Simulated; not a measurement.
# CdH6: further runs on a relaxed guess

Aim: for this structure of CdH6, see how the gap depends on the level of theory and compute the optical spectrum.

Program: an electronic-structure code. Level of theory: DFT PBE, scalar-relativistic, plane waves, PAW, unless a step names another level. These are calculated values, not measurements.

1 further run of the same task is left out (set aside as unsound or not needed). Runs told in other sessions of the task aren't counted.

**1. The starting structure**

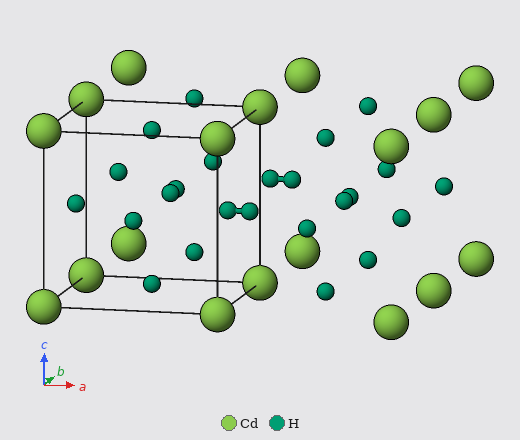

Start, viewed slightly off an axis; cadmium green, hydrogen teal. 2×2×1 cells are drawn. Atoms on the faces are drawn again on the opposite ones.

Coordinates:

```cif
data_structure
_symmetry_space_group_name_H-M 'Pm-3m'
_symmetry_Int_Tables_number 221
_cell_length_a 5.9663
_cell_length_b 5.9663
_cell_length_c 5.9663
_cell_angle_alpha 90.000
_cell_angle_beta 90.000
_cell_angle_gamma 90.000
_cell_volume 212.38
loop_
_atom_site_label
_atom_site_type_symbol
_atom_site_symmetry_multiplicity
_atom_site_Wyckoff_symbol
_atom_site_fract_x
_atom_site_fract_y
_atom_site_fract_z
_atom_site_occupancy
Cd1 Cd 1 a 0.00000 0.00000 0.00000 1
H1 H 6 f 0.06288 0.50000 0.50000 1
```

It is the end of an earlier relaxation with the same method, from a database cell with other species swapped in; it is a trial structure. At a tolerance of 0.02 Å it has space group Pm-3m (No. 221); it has 30.34 Å³/atom, an uncorrected energy of +0.10 eV/atom over the elements and, on its mesh, gap 3.77 eV.

**2. The same geometry with r2SCAN**

File input.yaml:

```yaml
crystal:
  lattice:
    - [5.9663094078, 0.0, 0.0]
    - [0.0, 5.9663094078, 0.0]
    - [0.0, 0.0, 5.9663094078]
  atoms:
    - { symbol: Cd, position: [0.0, 0.0, 0.0] }
    - { symbol: H, position: [0.0628808557, 0.5, 0.5] }
    - { symbol: H, position: [0.5, 0.0628808557, 0.5] }
    - { symbol: H, position: [0.9371191443, 0.5, 0.5] }
    - { symbol: H, position: [0.5, 0.9371191443, 0.5] }
    - { symbol: H, position: [0.5, 0.5, 0.0628808557] }
    - { symbol: H, position: [0.5, 0.5, 0.9371191443] }
basis:
  ecutwfc: 500
kpoints:
  mp_grid: { grid: [4, 4, 4] }
  band_path:
    path:
      - [[0.0, 0.0, 0.0], [0.0, 0.5, 0.0], [0.5, 0.5, 0.0], [0.0, 0.0, 0.0], [0.5, 0.5, 0.5], [0.0, 0.5, 0.0]]
      - [[0.5, 0.5, 0.5], [0.5, 0.5, 0.0]]
    npoints: 14
hamiltonian:
  xc: r2scan
scf:
  occupations: { method: gaussian, width: 0.02 }
  n_extra_bands: 17
output:
  forces: true
  stress: true
  eigenvalues: true
  populations: true
  dos: { projected: true, de: 0.02, nscf_kmesh: { grid: [6, 6, 6] } }
  bader: true
  write_density: true
  write_potential: true
  elf: true
  volumetric_format: npy
```

On the command line:

```console
$ dft run input.yaml --threads 1 --pin off --max-ram 2560MiB --backend cpu --events-out ev --progress --plain --runs-dir out
```

The log of the run:

```text
Warning: RAYON_NUM_THREADS=1 ignored (pool sized by the plan → 1); use --threads N
scf.n_extra_bands = 17 over 13 filled bands (N_el = 26.0): the run solves 30 bands
Engine: dft, x86_64-unknown-linux-gnu
Pseudopotentials: kind: paw
Pseudopotential: Cd, paw, valence charge 20, recommended cutoff 500 eV (meta_gga), Cd.paw
Pseudopotential: H, paw, valence charge 1, recommended cutoff 500 eV (meta_gga), H.paw
Functional definition: r2SCAN
  parameter k0 = 0.174
  parameter k1 = 0.065
  parameter a1 = 4.9479
  exchange = r2scan_x(k0 = k0, k1 = k1, a1 = a1)
  correlation = r2scan_c
Crystal: 7 atoms, lattice volume = 212.382 Å³
Basis set: ecut = 500 eV, 5449 PW (Γ), exchange–correlation on 180×180×180 points (64 copies of the dense FFT grid, shifted against one another)
Bands: 30, of which v1, the nominal top of the filled ones, is band 13 counted from 1 (12 counted from 0)
Symmetry: 48 space group operations
Space group: Pm-3m (ITA 221), of the structure as read, at distance tolerance 6.0e-5 Å
k-points: 10 of 64
Non-local potential: Cd, projectors of the file, l = 0: 3, l = 1: 2, l = 2: 2, l = 3: 1
Non-local potential: H, projectors of the file, l = 0: 2, l = 1: 1
PAW form: soft (Blöchl's): semilocal exchange-correlation on the pseudo side does not see the compensation charge
PAW frozen core: Cd, regenerated for the run's functional (the file was generated under x = pbe(κ = 0.804, μ = 0.2195149727645171), c = pbe(β = 0.06672455060314922))
PAW one-centre angular grid: Cd, 590 points (default); XC on 160 Gauss nodes
PAW one-centre angular grid: H, 302 points (default); XC on 160 Gauss nodes
Initial density: superposition of atomic densities (neutral atoms: chi_scale 0, normalization atom), corrected by the library's trained network
Initial wavefunctions: pseudopotential atomic-orbital guess
Functional: x = r2scan, c = r2scan; τ floored in thin density (d = 2e-4 eV/Å³)
SCF iter   1: F=—  HF=-8362.929142 eV  |F-HF|=—  |Δ(HF+E_count)|=         —  Δρ=2.31e-3  dr2=3.27e-2  dr2_τ=3.54e-2  ethr=1.77e-3  ⟨swp⟩=5.0  Hψ=1423  notcnv=0  defer=28
preconditioner: auto → Resta (q_TF=auto, 1.923 Å⁻¹)  ε∞=1.6  [insulator: Δε(μ)=4.100 eV  Ē_g=14.235 eV  σ=0.020 eV  W_gap=1.00  n_scr=26 (ndim 8)  ℏωp=10.8 eV  f_vac=0.424  D(μ)=0.00/eV (n_scr^D=0)  ε∞_Penn≈1.6]
SCF iter   2: F=—  HF=-8362.769504 eV  |F-HF|=—  |Δ(HF+E_count)|=   1.60e-1  Δρ=1.33e-3  dr2=9.30e-3  dr2_τ=1.49e-4  ethr=1.26e-4  ⟨swp⟩=3.0  Hψ=526  notcnv=0  defer=117
SCF iter   3: F=—  HF=-8362.765030 eV  |F-HF|=—  |Δ(HF+E_count)|=   4.47e-3  Δρ=6.18e-4  dr2=5.66e-4  dr2_τ=4.66e-5  ethr=3.58e-5  ⟨swp⟩=4.0  Hψ=395  notcnv=0  defer=117
SCF iter   4: F=—  HF=-8362.765093 eV  |F-HF|=—  |Δ(HF+E_count)|=   6.27e-5  Δρ=1.87e-4  dr2=1.03e-4  dr2_τ=2.88e-6  ethr=2.18e-6  ⟨swp⟩=2.2  Hψ=535  notcnv=0  defer=112
SCF iter   5: F=—  HF=-8362.765189 eV  |F-HF|=—  |Δ(HF+E_count)|=   9.59e-5  Δρ=4.89e-5  dr2=6.06e-6  dr2_τ=2.89e-7  ethr=3.95e-7  ⟨swp⟩=2.0  Hψ=336  notcnv=0  defer=112
SCF iter   6: F=—  HF=-8362.765220 eV  |F-HF|=—  |Δ(HF+E_count)|=   3.14e-5  Δρ=1.10e-5  dr2=3.04e-7  dr2_τ=1.35e-8  ethr=2.33e-8  ⟨swp⟩=2.1  Hψ=340  notcnv=0  defer=112
SCF iter   7: F=-8362.765221 eV  HF=-8362.765221 eV  |F-HF|=1.35e-8  |Δ(HF+E_count)|=   8.14e-7  Δρ=1.03e-6  dr2=4.24e-9  dr2_τ=1.81e-10  ethr=3.85e-10  ⟨swp⟩=16.4  Hψ=2347  notcnv=0
SCF 1 converged in 7 iterations: F = -8362.765221 eV  dr2 = 4.24e-9
NSCF: frozen V_eff on 86 k-points
NSCF: frozen V_eff on 20 k-points
WARN: The input density's exchange-correlation potential varies sharply where the density is thin. Do not read a vacuum level from v_tot or v_xc, or from such a field of the output density. On a cell that repeats whose density bears no net charge and no dipole along the vacuum's axis use v_es (v_loc + v_h of the components); under efield.dipole_correction with no amplitude use v_es + v_field, which holds any external_charges[].barrier, or the levels of the report's work_function block, which leave it out; under a non-zero efield.amplitude the vacuum is tilted and has no level; on a cell that repeats and bears such a dipole with no correction it is tilted too, and efield.dipole_correction with no amplitude gives each side of its ramp a level where efield: is served; in a cell that repeats whose density bears a net charge (total_charge, or a fill off its count) it is curved and has none; of a slab under crystal.periodic whose density bears no net charge use v_es, which has a level on each side, short of where the two are joined; of another it falls or rises all the way out and has none; of a slab beside external_charges read slab_vacuum_level instead, which it has where they leave it neutral. The grid or the basis barely resolves most such structure, and the values can differ between equally converged runs; as a rule a tighter scf.convergence.dr2_threshold does not remove it. Where the density itself ripples (under the LDA too) a higher basis.ecutwfc lessens it. The files hold the spikes' plane waves up to the density's cutoff. Files: v_tot and the like, and their columns of v_z.tsv (output.write_potential); v_xc and the like, and their columns of v_comp_z.tsv (output.write_potential_components); where files of the output density stand in their place, no point of their own thin density is over the threshold below, and this is of outcome.potential() and, of a run that writes arrays (npy), the arrays of these names. Measured: with its Gaussian average of σ = 0.25 Å subtracted twice, the exchange-correlation potential is over 0.1 eV at 600 of the grid points where the equally averaged density (valence and model cores) is under 1e-3 e/Å³, and 2.83 eV at the most among them, at an averaged density of 3.9e-4 e/Å³. See output.write_potential in the manual, Limitations
SCF converged after 7 iterations
Free energy (F): -8362.765221 eV
Harris-Foulkes:  -8362.765221 eV  (|F-HF|=1.35e-8)
Internal energy: -8362.765221 eV  (E = F + TS)
E sigma→0 (E₀):  -8362.765221 eV
Fermi energy:    -1.083497 eV
--- Per-component energies (eV) ---
  E_band       = -765.931382
  E_kinetic    = 586.617053
  E_local      = -5713.118510  (includes V_loc(G=0)·N_el)
  E_nonlocal   = 42.613157
  E_hartree    = 2590.502125
  E_xc         = -219.762627
  E_vxc        = -320.676096  (∫ρ·V_xc dr)
  E_paw        = -4109.117149  (= ΣΔE_a)
  E_vpaw       = -565.813913  (= ΣTr[D̂ρ^β])
  E_aug_tail   = -0.002618  (compensation charges beyond the density's cutoff)
  E_vtau       = 23.442520  (kinetic-family band-sum trace: ∫τ·v_τ [+ j·A + Jᵃ·Aᵃ] dr)
  E_ewald      = -1539.931881
  E_core_change = -0.564771  (= ΣΔE_core)
  E_smearing   = -0.000000  (= −TS)
  E_closure    = -0.000000  (closes the sum)
  Σ components = -8362.765221   (vs F -8362.765221, Δ=0.00e0)
--- Forces (eV/Å), atoms counted from 1 ---
  atom   1  Cd    -0.00000000     0.00000000     0.00000000
  atom   2  H     -0.30888670    -0.00000000     0.00000000
  atom   3  H      0.00000000    -0.30888670    -0.00000000
  atom   4  H      0.30888670     0.00000000     0.00000000
  atom   5  H     -0.00000000     0.30888670     0.00000000
  atom   6  H      0.00000000     0.00000000    -0.30888670
  atom   7  H     -0.00000000     0.00000000     0.30888670
  max |Σ_I F_I| component: 5.55e-17 eV/Å
--- Stress (GPa, compression-positive) ---
       -0.172668       0.000000       0.000000
        0.000000      -0.172668       0.000000
        0.000000       0.000000      -0.172668
  P = ⅓ Tr σ = -0.1727 GPa (-1.727 kbar)
--- Band table (eV; the first three rows and the last of 10) ---
  k-point 0: bands = ["-106.3453", "-66.4867", "-66.4867", "-66.4867", "-9.6886", "-9.6886", "-9.6839", "-9.6839", "-9.6839", "-8.7095", "-8.3735", "-8.3735", "-3.3387", "1.7024", "1.7024", "1.7024", "4.3871", "4.3871", "4.3871", "4.5018", "5.4225", "5.4225", "7.0331", "7.0331", "7.0331", "7.4492", "7.9325", "7.9325", "7.9325", "8.5151"]
  k-point 1: bands = ["-106.3453", "-66.4867", "-66.4867", "-66.4867", "-9.6878", "-9.6867", "-9.6844", "-9.6844", "-9.6839", "-8.6639", "-8.4149", "-8.3730", "-3.3439", "1.4564", "1.8924", "1.8924", "3.7812", "4.0109", "4.0109", "4.7202", "4.9076", "6.3471", "6.5185", "6.5185", "7.8342", "7.8342", "8.0148", "8.1541", "8.1807", "9.3522"]
  k-point 2: bands = ["-106.3453", "-66.4867", "-66.4867", "-66.4867", "-9.6870", "-9.6849", "-9.6848", "-9.6848", "-9.6838", "-8.5891", "-8.4855", "-8.3726", "-3.3492", "1.2599", "2.1727", "2.1727", "3.4631", "3.5170", "3.5170", "4.5972", "4.6848", "6.7772", "6.7772", "7.0290", "7.0290", "8.0968", "8.6318", "8.7187", "9.2953", "9.5083"]
  k-point 9: bands = ["-106.3453", "-66.4867", "-66.4867", "-66.4867", "-9.6890", "-9.6890", "-9.6890", "-9.6819", "-9.6819", "-8.4653", "-8.4653", "-8.4653", "-3.1324", "0.9655", "0.9655", "0.9655", "1.5615", "5.8090", "5.8090", "5.8090", "6.0160", "6.0160", "7.3555", "7.3555", "7.3555", "9.3026", "9.3026", "9.3026", "10.1110", "10.4415"]
--- Löwdin populations: 7 sites ---
  site symbol       q [e]
     0     Cd     19.9982
     1      H      0.9649
     2      H      0.9649
     3      H      0.9649
     4      H      0.9649
     5      H      0.9649
     6      H      0.9649
  spilling = 0.008176 (of n_electrons = 26.000000)
--- Bader charges: 7 sites ---
  site symbol  charge [e]  shift [e]
     0     Cd      0.0316     0.0000
     1      H     -0.0053     0.0000
     2      H     -0.0053     0.0000
     3      H     -0.0053     0.0000
     4      H     -0.0053     0.0000
     5      H     -0.0053     0.0000
     6      H     -0.0053     0.0000
  estimated error of the sums over rays = 6.7e-5 e
```

Wall time 3.7 min (1 thread of Intel Xeon at 2.50GHz (Skylake/Cascade Lake), shared host); peak memory 0.85 GiB.

Site by site:

```
atom  Löwdin electrons  Bader charge (e)  Bader volume (Å³)
 Cd1             20.00             +0.03               56.0
  H2              0.96             -0.01                9.8
  H3              0.96             -0.01                9.8
  H4              0.96             -0.01                9.8
  H5              0.96             -0.01                9.8
  H6              0.96             -0.01                9.8
  H7              0.96             -0.01                9.8
```

The Löwdin counts miss 0.21 of the 26 electrons, which the atomic orbitals do not span, so they are no charges.

bands.tsv at the labelled points (eV, zero at the valence-band top; the bands nearest the gap):

```tsv
point	band 10	band 11	band 12	band 13	band 14	band 15	band 16	band 17
Γ	-5.58	-5.24	-5.24	-0.21	4.83	4.83	4.83	7.52
X	-5.46	-5.35	-5.24	-0.22	4.39	5.30	5.30	6.60
M	-5.35	-5.35	-5.34	-0.16	4.31	4.31	5.25	5.60
Γ	-5.58	-5.24	-5.24	-0.21	4.83	4.83	4.83	7.52
R	-5.33	-5.33	-5.33	0.00	4.10	4.10	4.10	4.69
X	-5.46	-5.35	-5.24	-0.22	4.39	5.30	5.30	6.60
R	-5.33	-5.33	-5.33	0.00	4.10	4.10	4.10	4.69
M	-5.35	-5.35	-5.34	-0.16	4.31	4.31	5.25	5.60
```

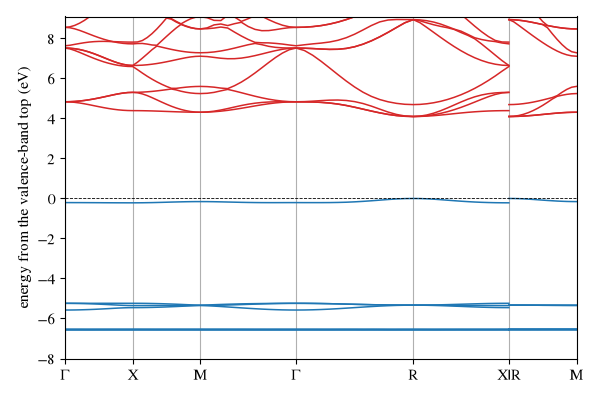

Bands along the path; filled bands blue, empty bands red. Deeper bands lie below the window drawn.

States per cell in windows of 1 eV, from dos.tsv and pdos.tsv (zero at the valence-band top):

```
from  to  total  Cd 5s  Cd 4d  H 1s
  -6  -5   6.00   0.00   0.01  5.78
  -5  -4   0.00   0.00   0.00  0.00
  -4  -3   0.00   0.00   0.00  0.00
  -3  -2   0.00   0.00   0.00  0.00
  -2  -1   0.00   0.00   0.00  0.00
  -1   0   2.00   2.00   0.00  0.00
   0   1   0.00   0.00   0.00  0.00
   1   2   0.00   0.00   0.00  0.00
   2   3   0.00   0.00   0.00  0.00
   3   4   0.00   0.00   0.00  0.00
   4   5   4.66   0.00   0.00  0.28
   5   6   2.82   0.00   0.00  0.88
   6   7   0.92   0.00   0.00  0.50
   7   8   3.81   0.00   0.00  1.50
   8   9   3.71   0.00   0.00  0.64
   9  10   4.27   0.00   0.00  0.48
```

A further 18 or so states lie below the table's range.

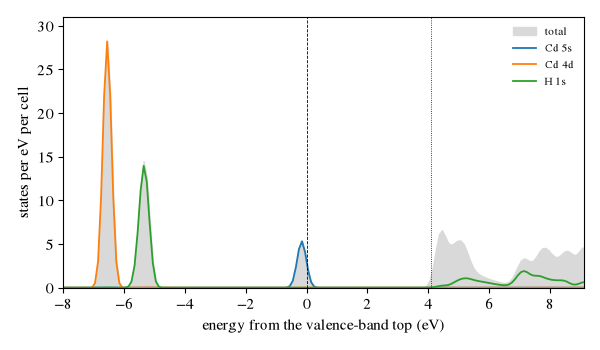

Total and projected density of states, smoothed over about 0.40 eV. The dotted line marks the lowest empty level found on the path.

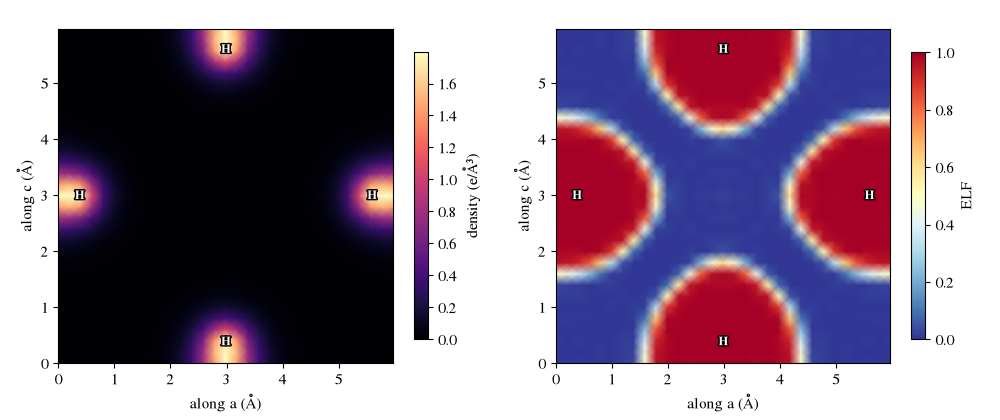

Density (left) and ELF (right) in a lattice plane of the grid's cell (edges 5.97 and 5.97 Å, at 0.500 of the third edge), which holds H. Only atoms in the plane are labelled; the density scale stops at 1.79 e/Å³. Both are smooth fields of the valence electrons: close to the nuclei they are not physical.

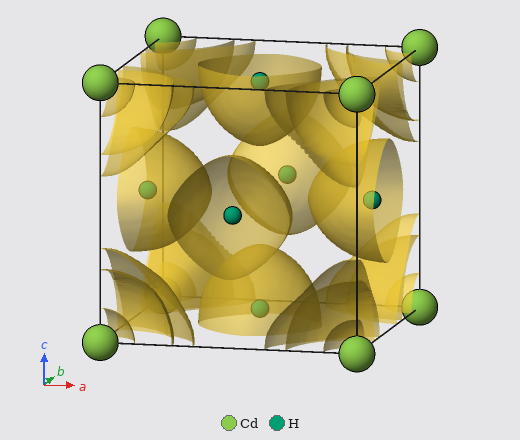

Surface of ELF = 0.40, drawn in one cell.

Outside the cores ELF peaks at 1.00 at H; 0.46 between the atoms, 1.8 Å from Cd.

**3. A further run, with the input changed**

File input.yaml:

```yaml
crystal:
  lattice:
    - [5.9663094078, 0.0, 0.0]
    - [0.0, 5.9663094078, 0.0]
    - [0.0, 0.0, 5.9663094078]
  atoms:
    - { symbol: Cd, position: [0.0, 0.0, 0.0] }
    - { symbol: H, position: [0.0628808557, 0.5, 0.5] }
    - { symbol: H, position: [0.5, 0.0628808557, 0.5] }
    - { symbol: H, position: [0.9371191443, 0.5, 0.5] }
    - { symbol: H, position: [0.5, 0.9371191443, 0.5] }
    - { symbol: H, position: [0.5, 0.5, 0.0628808557] }
    - { symbol: H, position: [0.5, 0.5, 0.9371191443] }
basis:
  ecutwfc: 30
kpoints:
  mp_grid: { grid: [4, 4, 4] }
hamiltonian:
  xc: r2scan
scf:
  occupations: { method: gaussian, width: 0.02 }
  max_iter: 100
output:
  forces: true
  eigenvalues: true
  stress: true
```

On the command line:

```console
$ dft run input.yaml --threads 1 --pin off --max-ram 2560MiB --backend cpu --events-out ev --progress --plain --runs-dir out
```

The log of the run, shortened:

```text
Warning: basis.ecutwfc = 30 eV is below the records' recommended 500 eV, and the density's cutoff is lower with it unless basis.ecutrho_ratio is high enough to keep the records' density cutoff: compare with a run at a higher cutoff
Warning: RAYON_NUM_THREADS=1 ignored (pool sized by the plan → 1); use --threads N
[...]
[... 4 set-up lines as earlier in the session ...]
[...]
Crystal: 7 atoms, lattice volume = 212.382 Å³
Basis set: ecut = 30 eV, 81 PW (Γ), exchange–correlation on 48×48×48 points (64 copies of the dense FFT grid, shifted against one another)
Bands: 20, of which v1, the nominal top of the filled ones, is band 13 counted from 1 (12 counted from 0)
[... 2 set-up lines as earlier in the session ...]
k-points: 10 of 64
[...]
SCF converged after 8 iterations
Free energy (F): -6262.204685 eV
[...]
E sigma→0 (E₀):  -6262.204685 eV
Fermi energy:    2.110682 eV
[...]
--- Forces (eV/Å), atoms counted from 1 ---
  atom   1  Cd    -0.00000000    -0.00000000     0.00000000
  atom   2  H     15.52389150    -0.00000000     0.00000000
  atom   3  H      0.00000000    15.52389150     0.00000000
  atom   4  H    -15.52389150     0.00000000     0.00000000
  atom   5  H     -0.00000000   -15.52389150     0.00000000
  atom   6  H      0.00000000    -0.00000000    15.52389150
  atom   7  H     -0.00000000     0.00000000   -15.52389150
[...]
--- Stress (GPa, compression-positive) ---
        2.883576      -0.000000       0.000000
       -0.000000       2.883576       0.000000
        0.000000       0.000000       2.883576
  P = ⅓ Tr σ = 2.8836 GPa (28.836 kbar)
--- Band table (eV; the first three rows and the last of 10) ---
  k-point 0: bands = ["-135.0288", "-74.1684", "-74.1684", "-74.1684", "-9.2941", "-9.2941", "-8.7417", "-8.7417", "-8.7417", "-7.5082", "-0.7865", "-0.7865", "-0.1897", "6.0474", "6.0474", "6.0474", "9.4730", "9.4730"]
[...]
```

Run time: 1.7 s. Hardware: 1 thread of Intel Xeon at 2.50GHz (Skylake/Cascade Lake), shared host; peak memory 0.27 GiB.

**4. Can this result be trusted?**

The program finished normally, with warnings (cutoff below recommended). It gives a largest force of 15.5 eV/Å, far from the sound run.

Look at the input: basis.ecutwfc is 30. The basis cutoff is far too low: the plane waves can't represent the orbitals near the cores. The potentials' recommended cutoff is 500 eV.

The way back: set basis.ecutwfc to 500.

```
    run     ending    energy change  pressure (GPa)  gap (eV)  force (eV/Å)  cycles     time
 step 2  converged                0            -0.2      4.10          0.31       7  3.7 min
altered  converged  +300.08 eV/atom             2.9      4.11         15.52       8    1.7 s
```

Changing the cutoff moves the energy by +300.08 eV/atom, and the pressure goes from -0.2 to 2.9 GPa and the largest force goes from 0.31 to 15.52 eV/Å. The lower cutoff gives the higher energy: the smaller basis describes the state less well. The log warns that the cutoff is under what these potentials recommend, so the shift is basis error.

**5. Band edges anywhere in the zone (r2SCAN)**

File input.yaml:

```yaml
crystal:
  lattice:
    - [5.9663094078, 0.0, 0.0]
    - [0.0, 5.9663094078, 0.0]
    - [0.0, 0.0, 5.9663094078]
  atoms:
    - { symbol: Cd, position: [0.0, 0.0, 0.0] }
    - { symbol: H, position: [0.0628808557, 0.5, 0.5] }
    - { symbol: H, position: [0.5, 0.0628808557, 0.5] }
    - { symbol: H, position: [0.9371191443, 0.5, 0.5] }
    - { symbol: H, position: [0.5, 0.9371191443, 0.5] }
    - { symbol: H, position: [0.5, 0.5, 0.0628808557] }
    - { symbol: H, position: [0.5, 0.5, 0.9371191443] }
basis:
  ecutwfc: 500
kpoints:
  mp_grid: { grid: [4, 4, 4] }
  band_path: { path: [VBM, CBM], npoints: 2 }
hamiltonian:
  xc: r2scan
scf:
  occupations: { method: gaussian, width: 0.02 }
output:
  forces: false
  stress: false
  eigenvalues: true
checkpoint:
  read: start.run
  write: ck
  compress: false
  write_wavefunctions: false
  write_every: 100000
```

On the command line:

```console
$ dft run input.yaml --threads 1 --pin off --max-ram 2560MiB --backend cpu --events-out ev --progress --plain --runs-dir out
```

The log of the run, shortened:

```text
Warning: RAYON_NUM_THREADS=1 ignored (pool sized by the plan → 1); use --threads N
[...]
[... 4 set-up lines as earlier in the session ...]
[...]
Crystal: 7 atoms, lattice volume = 212.382 Å³
Basis set: ecut = 500 eV, 5449 PW (Γ), exchange–correlation on 180×180×180 points (64 copies of the dense FFT grid, shifted against one another)
Bands: 20, of which v1, the nominal top of the filled ones, is band 13 counted from 1 (12 counted from 0)
[... 2 set-up lines as earlier in the session ...]
k-points: 10 of 64
[...]
SCF iter   1: F=—  HF=-8362.765221 eV  |F-HF|=—  |Δ(HF+E_count)|=         —  Δρ=1.29e-6  dr2=4.83e-9  dr2_τ=1.91e-10  ethr=6.13e-8  ⟨swp⟩=3.2  Hψ=1622  notcnv=0
[...]
SCF iter   2: F=-8362.765221 eV  HF=-8362.765221 eV  |F-HF|=5.72e-9  |Δ(HF+E_count)|=   2.16e-8  Δρ=6.25e-7  dr2=1.74e-9  dr2_τ=2.79e-11  ethr=1.86e-11  ⟨swp⟩=6.2  Hψ=684  notcnv=0
[...]
NSCF: frozen V_eff on 20 k-points
NSCF: frozen V_eff on 20 k-points
NSCF: frozen V_eff on 13 k-points
NSCF: frozen V_eff on 3 k-points
NSCF: frozen V_eff on 3 k-points
NSCF: frozen V_eff on 3 k-points
NSCF: frozen V_eff on 3 k-points
NSCF: frozen V_eff on 3 k-points
SCF converged after 2 iterations
Free energy (F): -8362.765221 eV
[...]
E sigma→0 (E₀):  -8362.765221 eV
Fermi energy:    -1.083522 eV
[...]
--- Band table (eV; the first three rows and the last of 10) ---
  k-point 0: bands = ["-106.3453", "-66.4867", "-66.4867", "-66.4867", "-9.6886", "-9.6886", "-9.6839", "-9.6839", "-9.6839", "-8.7095", "-8.3735", "-8.3735", "-3.3387", "1.7024", "1.7024", "1.7024", "4.3872", "4.3872", "4.3872", "4.5018"]
[...]
```

Run time: 26 s. Hardware: 1 thread of Intel Xeon at 2.50GHz (Skylake/Cascade Lake), shared host; peak memory 0.65 GiB.

start.run is the saved state of the run that this one goes on from.

(Part 1 of 2 ends here.)
